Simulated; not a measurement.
SiN2H7Cl: molecular dynamics (part 1 of 3)

SiN2H7Cl, computed with RKS CAM-B3LYP/6-31G*.

It belongs to a series of runs on one base structure; here: dynamics from the highest image of the converged band. Figures and captions count atoms from 1; the log counts them from 0 in places.

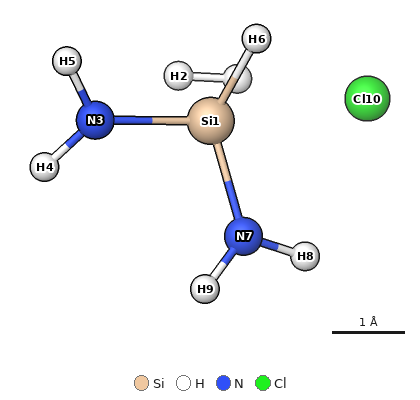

Figure 1. The starting structure (ball-and-stick view, seen at a tilt; atoms are numbered from 1 in the order of the input).

### Input file
```yaml
crystal:
  periodic: [false, false, false]
  atoms:
    - { symbol: Si, position_ang: [-0.141235, -0.02872, -0.222849] }
    - { symbol: H, position_ang: [0.107746, 0.08627, 1.520322] }
    - { symbol: "N", position_ang: [1.531036, -0.109852, -0.547524] }
    - { symbol: H, position_ang: [2.107426, -0.917678, -0.354613] }
    - { symbol: H, position_ang: [2.078202, 0.730237, -0.675563] }
    - { symbol: H, position_ang: [-0.53997, 1.327424, -0.587644] }
    - { symbol: "N", position_ang: [-0.780209, -1.526004, -0.630874] }
    - { symbol: H, position_ang: [-1.726299, -1.784578, -0.389608] }
    - { symbol: H, position_ang: [-0.259538, -2.191651, -1.184666] }
    - { symbol: Cl, position_ang: [-2.514853, 0.167488, 1.111579] }
    - { symbol: H, position_ang: [-0.733107, 0.117566, 1.580441] }
basis:
  gaussian: { orbitals: "6-31G*" }
hamiltonian:
  xc: cam_b3lyp
md:
  timestep: 0.5
  n_steps: 200
  ensemble: nve
  temperature: 300.0
  initial_velocities: maxwell_boltzmann
  seed: 6883
```

Hardware: 2 threads of Arm Neoverse V1, 24 GiB of memory available, shared host.

Launch command:
```bash
dft run input.yaml --threads 2 --pin off --max-ram 3072MiB --backend cpu --events-out ev --progress --plain --runs-dir out
```

### Log
```
Engine: dft, aarch64-unknown-linux-gnu
Functional definition: CAM-B3LYP
  parameter alpha = 0.19
  parameter beta = 0.46
  parameter omega = 0.33/bohr
  parameter ac = 0.81
  exchange = (1 - alpha - beta)*b88_x + beta*b88_x_sr(omega) + alpha*exact_x + beta*exact_x_lr(omega)
  correlation = (1 - ac)*vwn5_c + ac*lyp_c
922 factors; integrals over basis functions are off by at most 6.4e-4 eV
327 factors; integrals over basis functions are off by at most 9.2e-7 eV
mean field evaluation 1: about -23484.2878 eV, gradient 6.4e1 eV
mean field evaluation 2: about -23482.3140 eV, gradient 7.0e1 eV
mean field evaluation 4: about -23492.2428 eV, gradient 1.7e0 eV
mean field evaluation 8: about -23492.2660 eV, gradient 7.1e-2 eV
mean field evaluation 16: about -23492.2660 eV, gradient 4.9e-5 eV
mean field -23492.26600736 eV, -863.3248521406 hartree, gradient 4.9e-5 eV, S^2 0.000000; 0 other end points of the search recorded, 0 dependent functions left out
the calculation of the forces begins
reference -23492.26612831 eV, -863.3248565855 hartree; 26, 26 occupied and 56, 56 virtual orbitals, 922 factors
md step     0: t =     0.00 fs  T =   300.0 K  F+E_penalty+E_count = -23492.26600736 eV  E_kin = 0.349002 eV  conserved = -23491.91700536 eV  (26 SCF iters)
these checks for a lower state are left out or cut short: starts, cluster_reference, orbital_swaps, neighbouring_geometries, increment
922 factors; integrals over basis functions are off by at most 6.4e-4 eV
327 factors; integrals over basis functions are off by at most 9.2e-7 eV
mean field -23492.24360913 eV, -863.3240290210 hartree, gradient 6.3e-6 eV, S^2 0.000000; 0 other end points of the search recorded, 0 dependent functions left out
the calculation of the forces begins
reference -23492.24373029 eV, -863.3240334733 hartree; 26, 26 occupied and 56, 56 virtual orbitals, 922 factors
md step     1: t =     0.50 fs  T =   281.4 K  F+E_penalty+E_count = -23492.24360913 eV  E_kin = 0.327356 eV  conserved = -23491.91625291 eV  (30 SCF iters)
[... from here on the SCF iterations and repeated set-up lines of each step are left out, up to the last step ...]
md step     2: t =     1.00 fs  T =   233.8 K  F+E_penalty+E_count = -23492.18669681 eV  E_kin = 0.271987 eV  conserved = -23491.91471009 eV  (29 SCF iters)
md step     3: t =     1.50 fs  T =   177.0 K  F+E_penalty+E_count = -23492.11891202 eV  E_kin = 0.205881 eV  conserved = -23491.91303096 eV  (31 SCF iters)
md step     4: t =     2.00 fs  T =   132.7 K  F+E_penalty+E_count = -23492.06625208 eV  E_kin = 0.154360 eV  conserved = -23491.91189186 eV  (31 SCF iters)
md step     5: t =     2.50 fs  T =   115.8 K  F+E_penalty+E_count = -23492.04647487 eV  E_kin = 0.134769 eV  conserved = -23491.91170554 eV  (25 SCF iters)
md step     6: t =     3.00 fs  T =   129.1 K  F+E_penalty+E_count = -23492.06263996 eV  E_kin = 0.150220 eV  conserved = -23491.91242013 eV  (26 SCF iters)
md step     7: t =     3.50 fs  T =   163.4 K  F+E_penalty+E_count = -23492.10369887 eV  E_kin = 0.190064 eV  conserved = -23491.91363487 eV  (31 SCF iters)
md step     8: t =     4.00 fs  T =   202.5 K  F+E_penalty+E_count = -23492.15052498 eV  E_kin = 0.235623 eV  conserved = -23491.91490166 eV  (31 SCF iters)
md step     9: t =     4.50 fs  T =   229.7 K  F+E_penalty+E_count = -23492.18310426 eV  E_kin = 0.267236 eV  conserved = -23491.91586784 eV  (31 SCF iters)
md step    10: t =     5.00 fs  T =   232.4 K  F+E_penalty+E_count = -23492.18654341 eV  E_kin = 0.270327 eV  conserved = -23491.91621685 eV  (31 SCF iters)
md step    11: t =     5.50 fs  T =   206.9 K  F+E_penalty+E_count = -23492.15630229 eV  E_kin = 0.240647 eV  conserved = -23491.91565518 eV  (30 SCF iters)
md step    12: t =     6.00 fs  T =   161.8 K  F+E_penalty+E_count = -23492.10240213 eV  E_kin = 0.188240 eV  conserved = -23491.91416261 eV  (31 SCF iters)
md step    13: t =     6.50 fs  T =   117.4 K  F+E_penalty+E_count = -23492.04887962 eV  E_kin = 0.136535 eV  conserved = -23491.91234437 eV  (31 SCF iters)
md step    14: t =     7.00 fs  T =    96.8 K  F+E_penalty+E_count = -23492.02391076 eV  E_kin = 0.112587 eV  conserved = -23491.91132381 eV  (25 SCF iters)
md step    15: t =     7.50 fs  T =   112.7 K  F+E_penalty+E_count = -23492.04295179 eV  E_kin = 0.131051 eV  conserved = -23491.91190126 eV  (25 SCF iters)
md step    16: t =     8.00 fs  T =   157.7 K  F+E_penalty+E_count = -23492.09716217 eV  E_kin = 0.183404 eV  conserved = -23491.91375813 eV  (31 SCF iters)
md step    17: t =     8.50 fs  T =   208.4 K  F+E_penalty+E_count = -23492.15813993 eV  E_kin = 0.242424 eV  conserved = -23491.91571589 eV  (27 SCF iters)
md step    18: t =     9.00 fs  T =   239.5 K  F+E_penalty+E_count = -23492.19537340 eV  E_kin = 0.278660 eV  conserved = -23491.91671309 eV  (31 SCF iters)
md step    19: t =     9.50 fs  T =   237.4 K  F+E_penalty+E_count = -23492.19256725 eV  E_kin = 0.276167 eV  conserved = -23491.91640025 eV  (31 SCF iters)
md step    20: t =    10.00 fs  T =   205.1 K  F+E_penalty+E_count = -23492.15362966 eV  E_kin = 0.238555 eV  conserved = -23491.91507421 eV  (31 SCF iters)
md step    21: t =    10.50 fs  T =   159.1 K  F+E_penalty+E_count = -23492.09849631 eV  E_kin = 0.185107 eV  conserved = -23491.91338965 eV  (31 SCF iters)
md step    22: t =    11.00 fs  T =   121.1 K  F+E_penalty+E_count = -23492.05300281 eV  E_kin = 0.140920 eV  conserved = -23491.91208265 eV  (31 SCF iters)
md step    23: t =    11.50 fs  T =   108.1 K  F+E_penalty+E_count = -23492.03738885 eV  E_kin = 0.125726 eV  conserved = -23491.91166251 eV  (25 SCF iters)
md step    24: t =    12.00 fs  T =   125.6 K  F+E_penalty+E_count = -23492.05833375 eV  E_kin = 0.146160 eV  conserved = -23491.91217346 eV  (25 SCF iters)
md step    25: t =    12.50 fs  T =   167.4 K  F+E_penalty+E_count = -23492.10802309 eV  E_kin = 0.194756 eV  conserved = -23491.91326694 eV  (31 SCF iters)
md step    26: t =    13.00 fs  T =   219.0 K  F+E_penalty+E_count = -23492.16925703 eV  E_kin = 0.254745 eV  conserved = -23491.91451162 eV  (31 SCF iters)
md step    27: t =    13.50 fs  T =   263.6 K  F+E_penalty+E_count = -23492.22223859 eV  E_kin = 0.306652 eV  conserved = -23491.91558674 eV  (31 SCF iters)
md step    28: t =    14.00 fs  T =   287.0 K  F+E_penalty+E_count = -23492.25007462 eV  E_kin = 0.333848 eV  conserved = -23491.91622699 eV  (31 SCF iters)
md step    29: t =    14.50 fs  T =   281.3 K  F+E_penalty+E_count = -23492.24339061 eV  E_kin = 0.327265 eV  conserved = -23491.91612513 eV  (31 SCF iters)
md step    30: t =    15.00 fs  T =   249.3 K  F+E_penalty+E_count = -23492.20507794 eV  E_kin = 0.290024 eV  conserved = -23491.91505371 eV  (31 SCF iters)
md step    31: t =    15.50 fs  T =   206.2 K  F+E_penalty+E_count = -23492.15310259 eV  E_kin = 0.239859 eV  conserved = -23491.91324340 eV  (31 SCF iters)
md step    32: t =    16.00 fs  T =   175.8 K  F+E_penalty+E_count = -23492.11607422 eV  E_kin = 0.204464 eV  conserved = -23491.91161045 eV  (31 SCF iters)
md step    33: t =    16.50 fs  T =   178.6 K  F+E_penalty+E_count = -23492.11902372 eV  E_kin = 0.207747 eV  conserved = -23491.91127689 eV  (26 SCF iters)
md step    34: t =    17.00 fs  T =   218.6 K  F+E_penalty+E_count = -23492.16691021 eV  E_kin = 0.254337 eV  conserved = -23491.91257331 eV  (31 SCF iters)
md step    35: t =    17.50 fs  T =   279.6 K  F+E_penalty+E_count = -23492.23994237 eV  E_kin = 0.325280 eV  conserved = -23491.91466284 eV  (28 SCF iters)
md step    36: t =    18.00 fs  T =   334.9 K  F+E_penalty+E_count = -23492.30590655 eV  E_kin = 0.389629 eV  conserved = -23491.91627791 eV  (31 SCF iters)
md step    37: t =    18.50 fs  T =   363.2 K  F+E_penalty+E_count = -23492.33919736 eV  E_kin = 0.422542 eV  conserved = -23491.91665541 eV  (32 SCF iters)
md step    38: t =    19.00 fs  T =   358.5 K  F+E_penalty+E_count = -23492.33290236 eV  E_kin = 0.417092 eV  conserved = -23491.91581008 eV  (32 SCF iters)
md step    39: t =    19.50 fs  T =   330.8 K  F+E_penalty+E_count = -23492.29916915 eV  E_kin = 0.384877 eV  conserved = -23491.91429226 eV  (31 SCF iters)
md step    40: t =    20.00 fs  T =   299.2 K  F+E_penalty+E_count = -23492.26096312 eV  E_kin = 0.348118 eV  conserved = -23491.91284481 eV  (31 SCF iters)
md step    41: t =    20.50 fs  T =   282.4 K  F+E_penalty+E_count = -23492.24056442 eV  E_kin = 0.328497 eV  conserved = -23491.91206733 eV  (32 SCF iters)
md step    42: t =    21.00 fs  T =   290.6 K  F+E_penalty+E_count = -23492.25018555 eV  E_kin = 0.338033 eV  conserved = -23491.91215286 eV  (26 SCF iters)
md step    43: t =    21.50 fs  T =   323.1 K  F+E_penalty+E_count = -23492.28872180 eV  E_kin = 0.375834 eV  conserved = -23491.91288769 eV  (31 SCF iters)
md step    44: t =    22.00 fs  T =   370.3 K  F+E_penalty+E_count = -23492.34471107 eV  E_kin = 0.430799 eV  conserved = -23491.91391217 eV  (31 SCF iters)
md step    45: t =    22.50 fs  T =   418.5 K  F+E_penalty+E_count = -23492.40185406 eV  E_kin = 0.486912 eV  conserved = -23491.91494196 eV  (31 SCF iters)
md step    46: t =    23.00 fs  T =   453.9 K  F+E_penalty+E_count = -23492.44382232 eV  E_kin = 0.528066 eV  conserved = -23491.91575616 eV  (31 SCF iters)
md step    47: t =    23.50 fs  T =   466.1 K  F+E_penalty+E_count = -23492.45825218 eV  E_kin = 0.542185 eV  conserved = -23491.91606726 eV  (31 SCF iters)
md step    48: t =    24.00 fs  T =   452.1 K  F+E_penalty+E_count = -23492.44143320 eV  E_kin = 0.525896 eV  conserved = -23491.91553729 eV  (31 SCF iters)
md step    49: t =    24.50 fs  T =   420.4 K  F+E_penalty+E_count = -23492.40312049 eV  E_kin = 0.489040 eV  conserved = -23491.91408044 eV  (31 SCF iters)
md step    50: t =    25.00 fs  T =   390.8 K  F+E_penalty+E_count = -23492.36694023 eV  E_kin = 0.454674 eV  conserved = -23491.91226615 eV  (32 SCF iters)
md step    51: t =    25.50 fs  T =   386.7 K  F+E_penalty+E_count = -23492.36104646 eV  E_kin = 0.449809 eV  conserved = -23491.91123764 eV  (32 SCF iters)
md step    52: t =    26.00 fs  T =   420.5 K  F+E_penalty+E_count = -23492.40097976 eV  E_kin = 0.489134 eV  conserved = -23491.91184541 eV  (27 SCF iters)
md step    53: t =    26.50 fs  T =   484.5 K  F+E_penalty+E_count = -23492.47739447 eV  E_kin = 0.563613 eV  conserved = -23491.91378102 eV  (32 SCF iters)
md step    54: t =    27.00 fs  T =   554.3 K  F+E_penalty+E_count = -23492.56068614 eV  E_kin = 0.644877 eV  conserved = -23491.91580895 eV  (28 SCF iters)
md step    55: t =    27.50 fs  T =   603.8 K  F+E_penalty+E_count = -23492.61925933 eV  E_kin = 0.702451 eV  conserved = -23491.91680804 eV  (32 SCF iters)
md step    56: t =    28.00 fs  T =   619.1 K  F+E_penalty+E_count = -23492.63668942 eV  E_kin = 0.720249 eV  conserved = -23491.91644061 eV  (32 SCF iters)
md step    57: t =    28.50 fs  T =   603.8 K  F+E_penalty+E_count = -23492.61752530 eV  E_kin = 0.702439 eV  conserved = -23491.91508676 eV  (32 SCF iters)
md step    58: t =    29.00 fs  T =   574.6 K  F+E_penalty+E_count = -23492.58191917 eV  E_kin = 0.668444 eV  conserved = -23491.91347549 eV  (31 SCF iters)
md step    59: t =    29.50 fs  T =   552.0 K  F+E_penalty+E_count = -23492.55449005 eV  E_kin = 0.642182 eV  conserved = -23491.91230801 eV  (32 SCF iters)
md step    60: t =    30.00 fs  T =   551.4 K  F+E_penalty+E_count = -23492.55339934 eV  E_kin = 0.641445 eV  conserved = -23491.91195412 eV  (31 SCF iters)
md step    61: t =    30.50 fs  T =   577.7 K  F+E_penalty+E_count = -23492.58439685 eV  E_kin = 0.672040 eV  conserved = -23491.91235652 eV  (27 SCF iters)
md step    62: t =    31.00 fs  T =   625.9 K  F+E_penalty+E_count = -23492.64132813 eV  E_kin = 0.728111 eV  conserved = -23491.91321743 eV  (32 SCF iters)
md step    63: t =    31.50 fs  T =   684.5 K  F+E_penalty+E_count = -23492.71053652 eV  E_kin = 0.796288 eV  conserved = -23491.91424829 eV  (32 SCF iters)
md step    64: t =    32.00 fs  T =   739.5 K  F+E_penalty+E_count = -23492.77556215 eV  E_kin = 0.860330 eV  conserved = -23491.91523226 eV  (32 SCF iters)
md step    65: t =    32.50 fs  T =   778.0 K  F+E_penalty+E_count = -23492.82103155 eV  E_kin = 0.905117 eV  conserved = -23491.91591417 eV  (32 SCF iters)
md step    66: t =    33.00 fs  T =   791.8 K  F+E_penalty+E_count = -23492.83702213 eV  E_kin = 0.921086 eV  conserved = -23491.91593569 eV  (31 SCF iters)
md step    67: t =    33.50 fs  T =   781.8 K  F+E_penalty+E_count = -23492.82450186 eV  E_kin = 0.909486 eV  conserved = -23491.91501600 eV  (32 SCF iters)
md step    68: t =    34.00 fs  T =   761.3 K  F+E_penalty+E_count = -23492.79895703 eV  E_kin = 0.885601 eV  conserved = -23491.91335620 eV  (32 SCF iters)
md step    69: t =    34.50 fs  T =   751.8 K  F+E_penalty+E_count = -23492.78648734 eV  E_kin = 0.874630 eV  conserved = -23491.91185784 eV  (31 SCF iters)
md step    70: t =    35.00 fs  T =   772.2 K  F+E_penalty+E_count = -23492.80991846 eV  E_kin = 0.898302 eV  conserved = -23491.91161645 eV  (31 SCF iters)
md step    71: t =    35.50 fs  T =   825.1 K  F+E_penalty+E_count = -23492.87276980 eV  E_kin = 0.959844 eV  conserved = -23491.91292566 eV  (32 SCF iters)
md step    72: t =    36.00 fs  T =   894.2 K  F+E_penalty+E_count = -23492.95515092 eV  E_kin = 1.040227 eV  conserved = -23491.91492434 eV  (28 SCF iters)
md step    73: t =    36.50 fs  T =   954.2 K  F+E_penalty+E_count = -23493.02639737 eV  E_kin = 1.110035 eV  conserved = -23491.91636258 eV  (30 SCF iters)
md step    74: t =    37.00 fs  T =   986.2 K  F+E_penalty+E_count = -23493.06376840 eV  E_kin = 1.147230 eV  conserved = -23491.91653791 eV  (30 SCF iters)
md step    75: t =    37.50 fs  T =   986.8 K  F+E_penalty+E_count = -23493.06353009 eV  E_kin = 1.147973 eV  conserved = -23491.91555741 eV  (30 SCF iters)
md step    76: t =    38.00 fs  T =   967.8 K  F+E_penalty+E_count = -23493.03990182 eV  E_kin = 1.125854 eV  conserved = -23491.91404795 eV  (30 SCF iters)
md step    77: t =    38.50 fs  T =   948.1 K  F+E_penalty+E_count = -23493.01572297 eV  E_kin = 1.102987 eV  conserved = -23491.91273630 eV  (32 SCF iters)
md step    78: t =    39.00 fs  T =   944.8 K  F+E_penalty+E_count = -23493.01126776 eV  E_kin = 1.099173 eV  conserved = -23491.91209445 eV  (32 SCF iters)
md step    79: t =    39.50 fs  T =   966.7 K  F+E_penalty+E_count = -23493.03674841 eV  E_kin = 1.124559 eV  conserved = -23491.91218913 eV  (31 SCF iters)
md step    80: t =    40.00 fs  T =  1012.7 K  F+E_penalty+E_count = -23493.09089359 eV  E_kin = 1.178084 eV  conserved = -23491.91281005 eV  (31 SCF iters)
md step    81: t =    40.50 fs  T =  1074.6 K  F+E_penalty+E_count = -23493.16388130 eV  E_kin = 1.250167 eV  conserved = -23491.91371392 eV  (31 SCF iters)
md step    82: t =    41.00 fs  T =  1140.2 K  F+E_penalty+E_count = -23493.24118301 eV  E_kin = 1.326462 eV  conserved = -23491.91472128 eV  (31 SCF iters)
md step    83: t =    41.50 fs  T =  1195.8 K  F+E_penalty+E_count = -23493.30677024 eV  E_kin = 1.391138 eV  conserved = -23491.91563216 eV  (32 SCF iters)
md step    84: t =    42.00 fs  T =  1229.7 K  F+E_penalty+E_count = -23493.34668546 eV  E_kin = 1.430563 eV  conserved = -23491.91612236 eV  (30 SCF iters)
md step    85: t =    42.50 fs  T =  1236.5 K  F+E_penalty+E_count = -23493.35422772 eV  E_kin = 1.438423 eV  conserved = -23491.91580512 eV  (31 SCF iters)
md step    86: t =    43.00 fs  T =  1221.5 K  F+E_penalty+E_count = -23493.33555644 eV  E_kin = 1.421018 eV  conserved = -23491.91453839 eV  (31 SCF iters)
md step    87: t =    43.50 fs  T =  1202.0 K  F+E_penalty+E_count = -23493.31111259 eV  E_kin = 1.398312 eV  conserved = -23491.91280009 eV  (31 SCF iters)
md step    88: t =    44.00 fs  T =  1200.1 K  F+E_penalty+E_count = -23493.30775434 eV  E_kin = 1.396108 eV  conserved = -23491.91164655 eV  (31 SCF iters)
```
